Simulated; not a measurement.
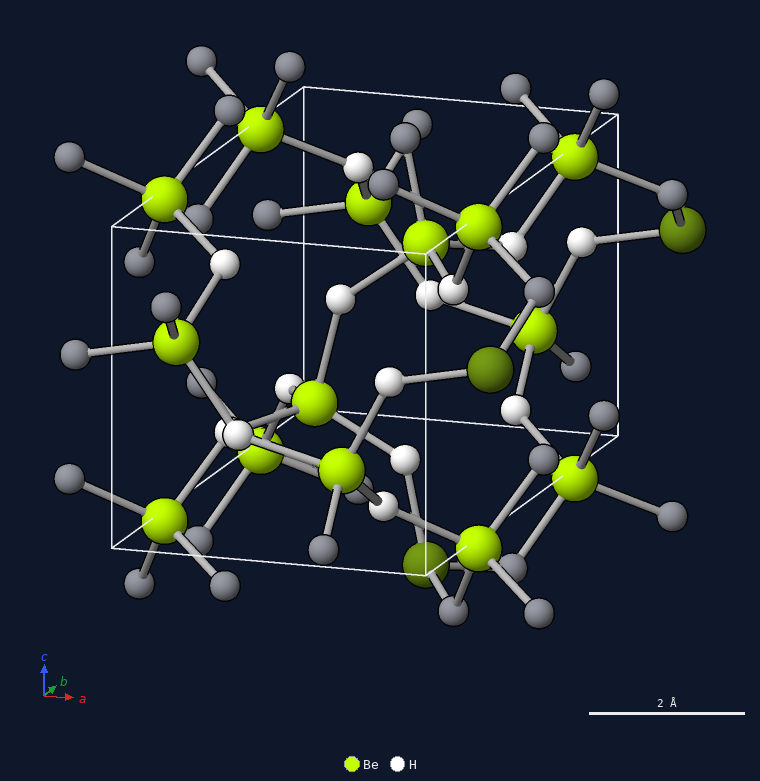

*The input geometry (ball-and-stick view of the cell of the calculation, seen slightly off an axis; neighbours outside the cell are drawn fainter).*

Single-point calculation, with input and output: BeH2

BeH2 (18 atoms in the cell), computed with DFT, PBE, plane waves, PAW, no spin polarisation.

The structure was made by a generator, so it may or may not be a known phase.

The input
```yaml
crystal:
  lattice:
    - [4.3130819925, 0.0, 0.0008282888]
    - [0.0, 7.6195437051, 0.0]
    - [-0.001403497, 0.0, 4.3115018714]
  atoms:
    - { symbol: Be, position: [0.0156794206, 0.7500098722, 0.9776520189] }
    - { symbol: Be, position: [0.0156794206, 0.2499901278, 0.9776520189] }
    - { symbol: Be, position: [0.7330121987, 0.0, 0.304186429] }
    - { symbol: Be, position: [0.2058508678, 0.0, 0.6582590863] }
    - { symbol: Be, position: [0.3402209816, 0.5, 0.2630333879] }
    - { symbol: Be, position: [0.6943905832, 0.5, 0.7908380687] }
    - { symbol: H, position: [0.7698896459, 0.8435665306, 0.1284025065] }
    - { symbol: H, position: [0.2668193852, 0.846707356, 0.8391538731] }
    - { symbol: H, position: [0.165108844, 0.6568652303, 0.2256620017] }
    - { symbol: H, position: [0.8757803719, 0.6527812915, 0.7285568716] }
    - { symbol: H, position: [0.7698896459, 0.1564334694, 0.1284025065] }
    - { symbol: H, position: [0.2668193852, 0.153292644, 0.8391538731] }
    - { symbol: H, position: [0.165108844, 0.3431347697, 0.2256620017] }
    - { symbol: H, position: [0.8757803719, 0.3472187085, 0.7285568716] }
    - { symbol: H, position: [0.8849199742, 0.0, 0.592296638] }
    - { symbol: H, position: [0.403134501, 0.0, 0.3866274954] }
    - { symbol: H, position: [0.4228226982, 0.5, 0.593306117] }
    - { symbol: H, position: [0.6284966598, 0.5, 0.1116282728] }
basis:
  ecutwfc: 420
kpoints:
  mp_grid: { grid: [5, 3, 5] }
hamiltonian:
  xc: pbe
scf:
  occupations: { method: fixed }
output:
  forces: true
  eigenvalues: true
  stress: true
```

Machine: 1 thread of Arm Neoverse V1, 24 GiB of memory available, shared host.

Run as:
```bash
dft run input.yaml --threads 1 --pin off --max-ram 2560MiB --backend cpu --events-out ev --progress --plain --runs-dir out
```

The program's output
```
Engine: dft, aarch64-unknown-linux-gnu
Pseudopotentials: kind: paw
Pseudopotential: Be, paw, valence charge 2, recommended cutoff 420 eV (normal), Be.paw
Pseudopotential: H, paw, valence charge 1, recommended cutoff 420 eV (normal), H.paw
Functional definition: PBE
  parameter kappa = 0.804
  parameter beta = 0.06672455060314922
  exchange = pbe_x(kappa = kappa, mu = beta*pi^2/3)
  correlation = pbe_c(beta = beta)
Crystal: 18 atoms, lattice volume = 141.692 Å³
Basis set: ecut = 420 eV, 2761 PW (Γ), exchange–correlation on 60×108×60 points (8 copies of the dense FFT grid, shifted against one another)
Bands: 30, of which v1, the nominal top of the filled ones, is band 12 counted from 1 (11 counted from 0)
Symmetry: 2 space group operations
Space group: Pm (ITA 6), of the structure as read, at distance tolerance 5.2e-5 Å
k-points: 26 of 75 (time reversal used)
Non-local potential: Be, projectors of the file, l = 0: 2, l = 1: 2, l = 2: 1
Non-local potential: H, projectors of the file, l = 0: 2, l = 1: 1
PAW form: soft (Blöchl's): semilocal exchange-correlation on the pseudo side does not see the compensation charge
PAW one-centre angular grid: Be, 110 points (default); XC on 64 Gauss nodes
PAW one-centre angular grid: H, 110 points (default); XC on 64 Gauss nodes
Initial density: superposition of atomic densities (neutral atoms: chi_scale 0, normalization atom), corrected by the library's trained network
Initial wavefunctions: pseudopotential atomic-orbital guess
Functional: x = pbe(κ = 0.804, μ = 0.2195149727645171), c = pbe(β = 0.06672455060314922)
SCF iter   1: F=—  HF=-747.543808 eV  |F-HF|=—  |Δ(HF+E_count)|=         —  Δρ=2.38e-3  dr2=9.63e-3  ethr=1.77e-3  ⟨swp⟩=4.7  Hψ=3351  notcnv=0  defer=372
preconditioner: auto → none  [insulator: Δε(μ)=5.884 eV  Ē_g=11.808 eV  n_scr=16 (ndim 8)  ℏωp=15.3 eV  f_vac=0.000  ε∞_Penn≈2.7]
SCF iter   2: F=—  HF=-747.545194 eV  |F-HF|=—  |Δ(HF+E_count)|=   1.39e-3  Δρ=1.22e-3  dr2=1.42e-3  ethr=4.01e-5  ⟨swp⟩=3.0  Hψ=1298  notcnv=0  defer=416
SCF iter   3: F=—  HF=-747.546226 eV  |F-HF|=—  |Δ(HF+E_count)|=   1.03e-3  Δρ=4.12e-4  dr2=2.04e-4  ethr=5.93e-6  ⟨swp⟩=2.9  Hψ=842  notcnv=0  defer=182
automatic band count: iteration 3 solves 21 bands in place of 30: the levels show a gap, and the empty bands left out lie too high to hold charge; the band table lists the bands solved (type scf.n_extra_bands for more)
SCF iter   4: F=—  HF=-747.546405 eV  |F-HF|=—  |Δ(HF+E_count)|=   1.79e-4  Δρ=6.29e-5  dr2=4.78e-6  ethr=8.51e-7  ⟨swp⟩=2.0  Hψ=835  notcnv=0  defer=169
SCF iter   5: F=—  HF=-747.546442 eV  |F-HF|=—  |Δ(HF+E_count)|=   3.69e-5  Δρ=1.33e-5  dr2=2.73e-7  ethr=1.99e-8  ⟨swp⟩=2.0  Hψ=808  notcnv=0  defer=50
SCF iter   6: F=-747.546442 eV  HF=-747.546442 eV  |F-HF|=2.42e-8  |Δ(HF+E_count)|=   2.73e-7  Δρ=4.03e-6  dr2=2.32e-8  ethr=4.17e-10  ⟨swp⟩=8.3  Hψ=2735  notcnv=0
SCF 1 converged in 6 iterations: F = -747.546442 eV  dr2 = 2.32e-8
  greatest PAW one-centre occupation: 0.383 electrons in one spin orbital (limit 2), on the H atom at site 17 (counted from 0), in its partial waves of l = 0
```

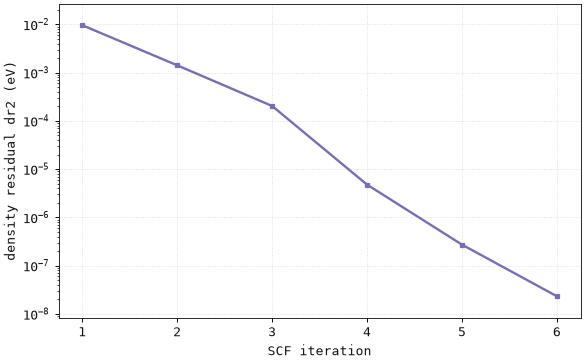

*Convergence of the self-consistent field: density residual dr2 against the SCF iteration.*

The residual falls at every step.

```
SCF converged after 6 iterations
Free energy (F): -747.546442 eV
Harris-Foulkes:  -747.546442 eV  (|F-HF|=2.42e-8)
Internal energy: -747.546442 eV  (E = F + TS)
E sigma→0 (E₀):  -747.546442 eV
Fermi energy:    -1.807647 eV
--- Per-component energies (eV) ---
  E_band       = -91.030651
  E_kinetic    = 285.562704
  E_local      = -276.135345  (includes V_loc(G=0)·N_el)
  E_nonlocal   = 47.141456
  E_hartree    = 64.753734
  E_xc         = -223.737957
  E_vxc        = -260.041440  (∫ρ·V_xc dr)
  E_paw        = -364.183603  (= ΣΔE_a)
  E_vpaw       = -17.049370  (= ΣTr[D̂ρ^β])
  E_aug_tail   = -0.015958  (compensation charges beyond the density's cutoff)
  E_ewald      = -280.931472
  E_smearing   = -0.000000  (= −TS)
  E_closure    = 0.000000  (closes the sum)
  Σ components = -747.546442   (vs F -747.546442, Δ=0.00e0)
--- Forces (eV/Å), atoms counted from 1 ---
  atom   1  Be     0.00008888    -0.00023983    -0.00002758
  atom   2  Be     0.00008888     0.00023983    -0.00002758
  atom   3  Be    -0.00006690     0.00000000     0.00008423
  atom   4  Be    -0.00006289    -0.00000000     0.00012787
  atom   5  Be     0.00007806    -0.00000000     0.00030461
  atom   6  Be    -0.00002680     0.00000000    -0.00000636
  atom   7  H      0.00004124    -0.00004077     0.00004646
  atom   8  H     -0.00003877     0.00011990    -0.00012477
  atom   9  H      0.00002112     0.00011393    -0.00013844
  atom  10  H     -0.00007828     0.00003794    -0.00006503
  atom  11  H      0.00004124     0.00004077     0.00004646
  atom  12  H     -0.00003877    -0.00011990    -0.00012477
  atom  13  H      0.00002112    -0.00011393    -0.00013844
  atom  14  H     -0.00007828    -0.00003794    -0.00006503
  atom  15  H      0.00006783    -0.00000000    -0.00003402
  atom  16  H      0.00006133     0.00000000     0.00014550
  atom  17  H      0.00012109    -0.00000000     0.00001699
  atom  18  H     -0.00025261    -0.00000000    -0.00001283
  max |Σ_I F_I| component: 1.25e-5 eV/Å
--- Stress (GPa, compression-positive) ---
       -0.002650       0.000000       0.000331
        0.000000      -0.003457       0.000000
        0.000406       0.000000      -0.001418
  P = ⅓ Tr σ = -0.0025 GPa (-0.025 kbar)
--- Band table (eV; the first three rows and the last of 26) ---
  k-point 0: bands = ["-8.0853", "-6.5298", "-5.8167", "-3.3338", "-3.3231", "-3.0365", "-2.3985", "-2.3022", "-2.2463", "-2.2065", "-2.1821", "-2.1758", "4.1283", "4.4294", "5.4996", "5.6669", "6.0518", "6.2823", "6.3980", "7.1903", "7.7599"]
  k-point 1: bands = ["-7.8494", "-6.3172", "-5.6259", "-4.4663", "-3.5838", "-2.7951", "-2.6498", "-2.6284", "-2.2027", "-2.0791", "-2.0475", "-1.9218", "4.1348", "5.0445", "5.5626", "5.9454", "5.9874", "6.1425", "6.3060", "6.5467", "7.5177"]
  k-point 2: bands = ["-7.1881", "-6.0313", "-5.4603", "-5.1746", "-4.5923", "-3.4562", "-2.7157", "-2.3251", "-2.1697", "-1.9767", "-1.9006", "-1.8903", "4.1324", "4.9082", "5.2491", "5.6235", "5.7211", "6.4145", "6.7025", "6.7594", "7.4380"]
  k-point 25: bands = ["-6.7680", "-6.1986", "-5.4897", "-5.0170", "-3.9416", "-3.4040", "-3.0015", "-2.9082", "-2.6168", "-2.4844", "-2.1482", "-2.0239", "4.5376", "4.8843", "5.1448", "5.5364", "6.0216", "6.2714", "6.6722", "7.2401", "7.9311"]
```

Results in brief

- outcome: converged
- space group (tolerance 0.01 Å): Pm (6)
- electrons treated: 24
- free energy: −747.5464 eV
- Fermi energy: −1.808 eV
- gap on the k-point mesh: 5.90 eV
- pressure: 0.00 GPa
- largest force (length of the vector): under 0.001 eV/Å
- wall time: 8.8 s
- peak memory: 0.34 GiB

Remarks

Settings chosen away from the usual ones: kpoints.mp_grid.grid set to [5, 3, 5] (from [6, 4, 6]). These settings are looser than, or depart from, a standard set-up, so the numbers are not reference values for this system.
